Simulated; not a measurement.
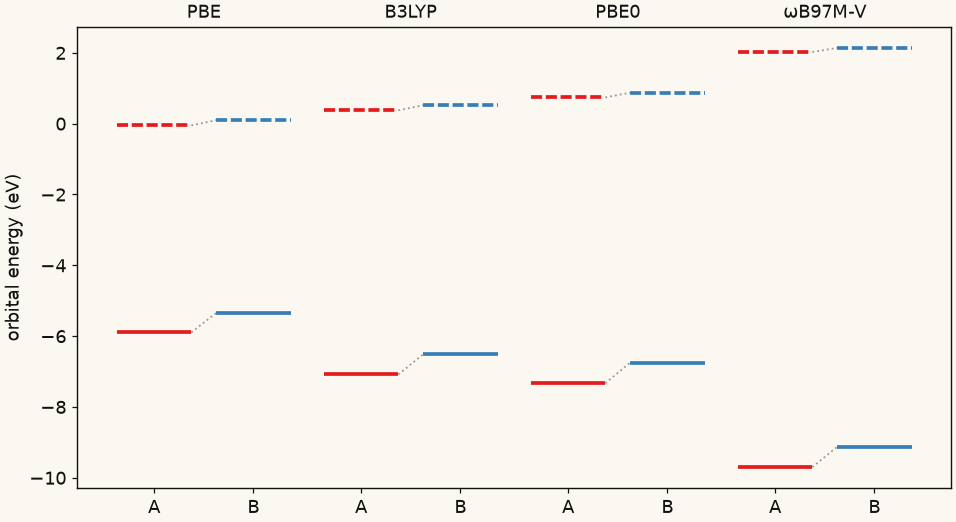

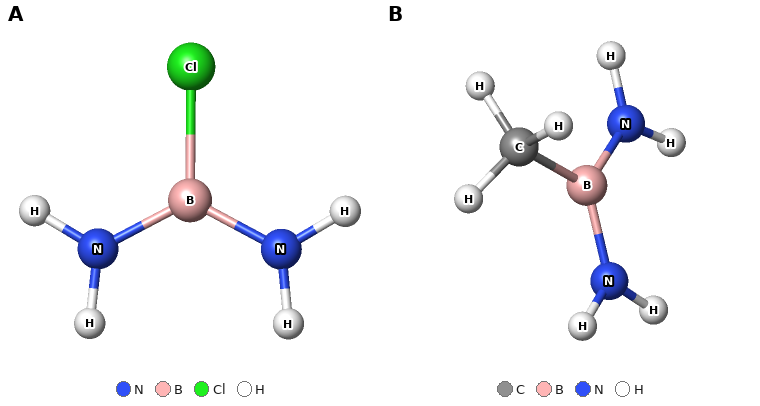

One change: A, BN₂H₄Cl (SMILES NB(N)Cl), becomes B, CH₇BN₂ (SMILES CB(N)N). Cl on B is replaced by CH₃. HOMO (solid) and LUMO (dashed) computed in def2-TZVPP at PBE0-D4/def2-TZVP geometries, both minima by their frequencies, gas phase. Empty levels above zero depend strongly on the basis.

Q: What does the change do to HOMO and LUMO?

A: PBE: the HOMO rises by 0.55 eV, the LUMO rises by 0.15 eV, and the separation goes from 5.85 to 5.45 eV. B3LYP: the HOMO rises by 0.57 eV, the LUMO rises by 0.14 eV, and the separation goes from 7.46 to 7.03 eV. PBE0: the HOMO rises by 0.59 eV, the LUMO rises by 0.13 eV, and the separation goes from 8.07 to 7.62 eV. ωB97M-V: the HOMO rises by 0.57 eV, the LUMO rises by 0.11 eV, and the separation goes from 11.73 to 11.27 eV.

Q: Do the functionals agree on the effect?

A: They agree on the direction for both levels; the HOMO shift lies between 0.55 and 0.59 eV and the LUMO shift between 0.11 and 0.15 eV, while the separations themselves differ by up to 5.9 eV between functionals.
